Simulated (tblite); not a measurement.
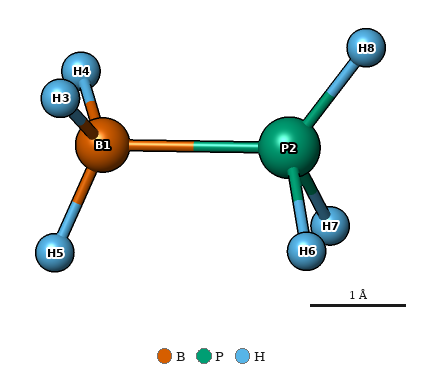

Fig. 1: The structure as given in the input (ball-and-stick view, seen at a tilt; atoms are numbered from 1 in the order of the input).

Run report: BPH6, geometry relaxation (part 1 of 2)

The run: geometry relaxation of BPH6, SMILES [BH3-][PH3+]. Method and program: GFN2-xTB geometry optimisation, gas phase (tblite 0.8.0).

**Input file**
```
{"job": {"kind": "relax", "xc": "GFN2-xTB", "basis": "xTB"}, "charge": 0, "multiplicity": 1}
B     -0.793700    -0.124700    -0.062000
P      1.113300     0.045000    -0.569200
H     -1.388900     0.687500    -0.775600
H     -1.145500    -1.259200    -0.383300
H     -1.019100     0.103700     1.154800
H      1.489200     1.283400     0.051800
H      1.770200    -0.721000     0.477100
H      1.643700     0.001300    -1.844900
```

The first line tells a small driver script what to run in tblite; the rest is the geometry in Å.

Machine: 1 CPU thread, shared host.

Run as:
```bash
OMP_NUM_THREADS=1 python <driver script> task.json out
```

**The program's output**
```
step      E/eV     max force
  0    -184.21938    3.668
  1    -184.47297    1.997
  2    -184.72863    1.618
  3    -184.80760    1.520
  4    -184.89798    0.949
  5    -184.93982    0.548
  6    -184.94943    0.323
  7    -184.95394    0.198
  8    -184.95660    0.146
  9    -184.95863    0.129
 10    -184.96009    0.115
 11    -184.96125    0.094
 12    -184.96208    0.090
 13    -184.96282    0.089
 14    -184.96364    0.094
 15    -184.96447    0.106
 16    -184.96519    0.078
 17    -184.96589    0.107
 18    -184.96668    0.097
 19    -184.96749    0.088
 20    -184.96811    0.074
 21    -184.96854    0.077
 22    -184.96894    0.103
 23    -184.96949    0.103
 24    -184.97003    0.091
 25    -184.97028    0.042
 26    -184.97033    0.017
 27    -184.97035    0.016
 28    -184.97037    0.017
 29    -184.97040    0.020
 30    -184.97042    0.012
 31    -184.97043    0.004
```

**Trajectory as extended XYZ (Å, eV, eV/Å), 32 frames, from step=0 to step=31**
```
8
Properties=species:S:1:pos:R:3:forces:R:3 step=0 energy=-184.21938
B    -0.7937   -0.1247   -0.0620   -0.9660  -0.0900  -0.3440
P     1.1133    0.0450   -0.5692   -1.7640   0.4680   3.1820
H    -1.3889    0.6875   -0.7756    0.4090  -0.4050   0.3910
H    -1.1455   -1.2592   -0.3833    0.3060   0.5960   0.2130
H    -1.0191    0.1037    1.1548    0.8130  -0.1780  -1.1580
H     1.4892    1.2834    0.0518    0.2450  -0.6270  -1.0510
H     1.7702   -0.7210    0.4771    0.2620   0.2940  -1.5450
H     1.6437    0.0013   -1.8449    0.6950  -0.0570   0.3130
8
Properties=species:S:1:pos:R:3:forces:R:3 step=1 energy=-184.47297
B    -0.8075   -0.1260   -0.0670   -0.6710  -0.0560  -0.1910
P     1.0881    0.0516   -0.5237   -1.3210   0.2320   1.4800
H    -1.3831    0.6817   -0.7700    0.2350  -0.2250   0.2280
H    -1.1411   -1.2507   -0.3803    0.1990   0.3560   0.1370
H    -1.0075    0.1012    1.1382    0.6680  -0.1410  -0.9210
H     1.4927    1.2744    0.0368    0.3030  -0.2520  -0.7050
H     1.7739   -0.7168    0.4551    0.3560   0.1320  -1.1170
H     1.6537    0.0005   -1.8404    0.2320  -0.0450   1.0880
8
Properties=species:S:1:pos:R:3:forces:R:3 step=2 energy=-184.72863
B    -0.8369   -0.1285   -0.0757   -0.1220  -0.0320  -0.0210
P     1.0309    0.0625   -0.4531   -0.5190  -0.0830  -0.5190
H    -1.3724    0.6714   -0.7597   -0.1570   0.1990  -0.1450
H    -1.1323   -1.2346   -0.3742   -0.0310  -0.1950  -0.0300
H    -0.9790    0.0952    1.0988    0.3340  -0.0250  -0.2350
H     1.5049    1.2619    0.0057    0.3550   0.3270  -0.1960
H     1.7882   -0.7104    0.4064    0.4610  -0.1500  -0.4390
H     1.6658   -0.0015   -1.7995   -0.3210  -0.0420   1.5850
8
Properties=species:S:1:pos:R:3:forces:R:3 step=3 energy=-184.80760
B    -0.8502   -0.1301   -0.0796   -0.0190  -0.0330  -0.0730
P     1.0003    0.0656   -0.4324    0.1040  -0.0530  -0.7790
H    -1.3711    0.6710   -0.7583   -0.2870   0.3180  -0.2540
H    -1.1295   -1.2320   -0.3724   -0.1180  -0.3810  -0.0920
H    -0.9626    0.0925    1.0803    0.1700   0.0390   0.1380
H     1.5154    1.2624   -0.0098    0.2530   0.3190  -0.0960
H     1.8012   -0.7105    0.3802    0.3560  -0.1570  -0.2920
H     1.6657   -0.0029   -1.7593   -0.4590  -0.0520   1.4480
8
Properties=species:S:1:pos:R:3:forces:R:3 step=4 energy=-184.89798
B    -0.8674   -0.1328   -0.0871   -0.0030  -0.0180  -0.1680
P     0.9684    0.0695   -0.4179    0.7840   0.0510  -0.5330
H    -1.3757    0.6772   -0.7620   -0.3380   0.3060  -0.2620
H    -1.1288   -1.2371   -0.3723   -0.1730  -0.4330  -0.1300
H    -0.9398    0.0905    1.0625   -0.0190   0.0910   0.4610
H     1.5324    1.2678   -0.0314    0.0510   0.1600  -0.0230
H     1.8232   -0.7131    0.3414    0.1190  -0.0800  -0.1750
H     1.6569   -0.0060   -1.6843   -0.4210  -0.0760   0.8290
8
Properties=species:S:1:pos:R:3:forces:R:3 step=5 energy=-184.93982
B    -0.8763   -0.1346   -0.0941    0.0310   0.0120  -0.1210
P     0.9664    0.0725   -0.4192    0.5280   0.1020   0.1030
H    -1.3843    0.6859   -0.7687   -0.2580   0.1600  -0.1580
H    -1.1316   -1.2476   -0.3747   -0.1410  -0.2670  -0.1080
H    -0.9285    0.0911    1.0619   -0.0840   0.0650   0.3450
H     1.5419    1.2735   -0.0428   -0.0190   0.0780   0.0050
H     1.8365   -0.7159    0.3183    0.0380  -0.0460  -0.0920
H     1.6451   -0.0090   -1.6320   -0.0960  -0.1040   0.0260
8
Properties=species:S:1:pos:R:3:forces:R:3 step=6 energy=-184.94943
B    -0.8753   -0.1344   -0.0963    0.0210   0.0150  -0.0530
P     0.9766    0.0739   -0.4210    0.1420   0.0880   0.2760
H    -1.3899    0.6899   -0.7725   -0.1680   0.0540  -0.0730
H    -1.1346   -1.2537   -0.3770   -0.0870  -0.1100  -0.0710
H    -0.9298    0.0924    1.0689   -0.0640   0.0260   0.1380
H     1.5423    1.2762   -0.0425    0.0240   0.0940   0.0050
H     1.8382   -0.7173    0.3165    0.0940  -0.0640  -0.0620
H     1.6417   -0.0110   -1.6274    0.0380  -0.1030  -0.1610
8
Properties=species:S:1:pos:R:3:forces:R:3 step=7 energy=-184.95394
B    -0.8739   -0.1340   -0.0977   -0.0170   0.0090  -0.0020
P     0.9837    0.0758   -0.4179   -0.0380   0.0520   0.1870
H    -1.3952    0.6923   -0.7752   -0.0930  -0.0210  -0.0080
H    -1.1374   -1.2581   -0.3792   -0.0390   0.0090  -0.0390
H    -0.9322    0.0935    1.0746   -0.0520  -0.0030  -0.0090
H     1.5426    1.2794   -0.0415    0.0650   0.1130   0.0130
H     1.8404   -0.7193    0.3159    0.1370  -0.0740  -0.0310
H     1.6413   -0.0136   -1.6302    0.0370  -0.0850  -0.1120
8
Properties=species:S:1:pos:R:3:forces:R:3 step=8 energy=-184.95660
B    -0.8745   -0.1337   -0.0992   -0.0420   0.0060   0.0300
P     0.9864    0.0782   -0.4119   -0.0690   0.0180   0.0670
H    -1.4006    0.6938   -0.7773   -0.0390  -0.0670   0.0350
H    -1.1399   -1.2609   -0.3814   -0.0050   0.0820  -0.0170
H    -0.9335    0.0940    1.0771   -0.0600  -0.0190  -0.0830
H     1.5450    1.2837   -0.0418    0.0770   0.1020   0.0240
H     1.8455   -0.7220    0.3128    0.1340  -0.0580  -0.0030
H     1.6408   -0.0171   -1.6295    0.0040  -0.0640  -0.0530
8
Properties=species:S:1:pos:R:3:forces:R:3 step=9 energy=-184.95863
B    -0.8764   -0.1334   -0.1002   -0.0430   0.0060   0.0420
P     0.9874    0.0808   -0.4053   -0.0230  -0.0080  -0.0360
H    -1.4061    0.6939   -0.7785   -0.0030  -0.0840   0.0560
H    -1.1421   -1.2619   -0.3836    0.0160   0.1120  -0.0040
H    -0.9352    0.0940    1.0774   -0.0770  -0.0260  -0.1000
H     1.5488    1.2892   -0.0423    0.0690   0.0580   0.0270
H     1.8528   -0.7253    0.3088    0.0980  -0.0190   0.0110
H     1.6401   -0.0213   -1.6277   -0.0380  -0.0390   0.0040
8
Properties=species:S:1:pos:R:3:forces:R:3 step=10 energy=-184.96009
B    -0.8786   -0.1331   -0.1002   -0.0160   0.0090   0.0340
P     0.9880    0.0827   -0.4006    0.0320  -0.0180  -0.0770
H    -1.4102    0.6924   -0.7783    0.0100  -0.0700   0.0510
H    -1.1435   -1.2606   -0.3853    0.0240   0.0950  -0.0020
H    -0.9380    0.0936    1.0759   -0.0900  -0.0220  -0.0680
H     1.5528    1.2942   -0.0422    0.0500   0.0000   0.0180
H     1.8599   -0.7279    0.3059    0.0530   0.0240   0.0080
H     1.6388   -0.0252   -1.6264   -0.0640  -0.0180   0.0370
8
Properties=species:S:1:pos:R:3:forces:R:3 step=11 energy=-184.96125
B    -0.8803   -0.1326   -0.0995    0.0250   0.0120   0.0130
P     0.9894    0.0838   -0.3982    0.0560  -0.0130  -0.0620
H    -1.4132    0.6898   -0.7772    0.0090  -0.0350   0.0280
H    -1.1441   -1.2576   -0.3867    0.0230   0.0470  -0.0080
H    -0.9424    0.0928    1.0736   -0.0920  -0.0140  -0.0120
H     1.5568    1.2979   -0.0416    0.0330  -0.0530   0.0000
H     1.8663   -0.7294    0.3043    0.0140   0.0580  -0.0040
H     1.6368   -0.0286   -1.6260   -0.0680  -0.0030   0.0440
8
Properties=species:S:1:pos:R:3:forces:R:3 step=12 energy=-184.96208
B    -0.8807   -0.1320   -0.0985    0.0540   0.0130  -0.0030
P     0.9914    0.0842   -0.3979    0.0360  -0.0030  -0.0120
H    -1.4150    0.6871   -0.7757    0.0050   0.0020   0.0010
H    -1.1440   -1.2544   -0.3878    0.0210  -0.0010  -0.0150
H    -0.9476    0.0920    1.0719   -0.0830  -0.0050   0.0350
H     1.5600    1.2994   -0.0408    0.0250  -0.0790  -0.0160
H     1.8707   -0.7293    0.3038   -0.0040   0.0710  -0.0160
H     1.6343   -0.0310   -1.6263   -0.0530   0.0040   0.0270
8
Properties=species:S:1:pos:R:3:forces:R:3 step=13 energy=-184.96282
B    -0.8797   -0.1312   -0.0976    0.0580   0.0090  -0.0090
P     0.9936    0.0843   -0.3981   -0.0060   0.0050   0.0410
H    -1.4162    0.6848   -0.7744    0.0050   0.0320  -0.0220
H    -1.1434   -1.2516   -0.3891    0.0220  -0.0370  -0.0200
H    -0.9539    0.0912    1.0712   -0.0660  -0.0010   0.0600
H     1.5631    1.2991   -0.0402    0.0260  -0.0790  -0.0280
H     1.8743   -0.7278    0.3035   -0.0060   0.0650  -0.0200
H     1.6313   -0.0328   -1.6267   -0.0320   0.0060  -0.0020
8
Properties=species:S:1:pos:R:3:forces:R:3 step=14 energy=-184.96364
B    -0.8776   -0.1301   -0.0967    0.0320   0.0020  -0.0030
P     0.9958    0.0846   -0.3975   -0.0520   0.0080   0.0780
H    -1.4175    0.6828   -0.7733    0.0150   0.0530  -0.0380
H    -1.1423   -1.2491   -0.3909    0.0290  -0.0590  -0.0220
H    -0.9623    0.0902    1.0713   -0.0420   0.0000   0.0620
H     1.5674    1.2974   -0.0401    0.0310  -0.0550  -0.0330
H     1.8785   -0.7250    0.3028    0.0000   0.0430  -0.0140
H     1.6272   -0.0349   -1.6269   -0.0140   0.0070  -0.0300
8
Properties=species:S:1:pos:R:3:forces:R:3 step=15 energy=-184.96447
B    -0.8752   -0.1290   -0.0958   -0.0200  -0.0060   0.0120
P     0.9969    0.0851   -0.3954   -0.0720   0.0060   0.0770
H    -1.4186    0.6817   -0.7729    0.0340   0.0580  -0.0420
H    -1.1405   -1.2475   -0.3932    0.0390  -0.0590  -0.0180
H    -0.9719    0.0891    1.0724   -0.0160  -0.0030   0.0440
H     1.5729    1.2946   -0.0409    0.0370  -0.0130  -0.0300
H     1.8833   -0.7211    0.3011    0.0090   0.0100   0.0020
H     1.6222   -0.0370   -1.6266   -0.0100   0.0080  -0.0450
8
Properties=species:S:1:pos:R:3:forces:R:3 step=16 energy=-184.96519
B    -0.8739   -0.1281   -0.0949   -0.0720  -0.0140   0.0250
P     0.9965    0.0857   -0.3921   -0.0520   0.0010   0.0420
H    -1.4189    0.6820   -0.7734    0.0530   0.0470  -0.0330
H    -1.1381   -1.2473   -0.3956    0.0460  -0.0430  -0.0110
H    -0.9804    0.0881    1.0740    0.0000  -0.0090   0.0170
H     1.5787    1.2920   -0.0425    0.0360   0.0260  -0.0210
H     1.8880   -0.7175    0.2992    0.0120  -0.0190   0.0220
H     1.6173   -0.0388   -1.6259   -0.0230   0.0080  -0.0400
8
Properties=species:S:1:pos:R:3:forces:R:3 step=17 energy=-184.96589
B    -0.8744   -0.1277   -0.0938   -0.1010  -0.0170   0.0300
P     0.9952    0.0864   -0.3881   -0.0080  -0.0010  -0.0030
H    -1.4182    0.6833   -0.7745    0.0660   0.0270  -0.0180
H    -1.1350   -1.2482   -0.3980    0.0470  -0.0180  -0.0030
H    -0.9878    0.0869    1.0757    0.0050  -0.0140  -0.0070
H     1.5847    1.2900   -0.0448    0.0280   0.0520  -0.0120
H     1.8925   -0.7145    0.2973    0.0060  -0.0380   0.0360
H     1.6122   -0.0402   -1.6251   -0.0440   0.0080  -0.0210
8
Properties=species:S:1:pos:R:3:forces:R:3 step=18 energy=-184.96668
B    -0.8769   -0.1275   -0.0920   -0.0930  -0.0160   0.0240
P     0.9935    0.0871   -0.3835    0.0440   0.0020  -0.0410
H    -1.4159    0.6855   -0.7764    0.0690   0.0030  -0.0010
H    -1.1305   -1.2497   -0.4008    0.0380   0.0090   0.0060
H    -0.9960    0.0854    1.0777    0.0040  -0.0190  -0.0250
H     1.5920    1.2887   -0.0476    0.0120   0.0620  -0.0060
H     1.8975   -0.7119    0.2959   -0.0070  -0.0480   0.0400
H     1.6055   -0.0415   -1.6246   -0.0660   0.0070   0.0040
```

The GFN2-xTB geometry optimisation behind this (8 atoms in its input) took 0.14 s (wall time) on one thread of Arm Neoverse V2. The machine was shared with other jobs, which can slow a run.
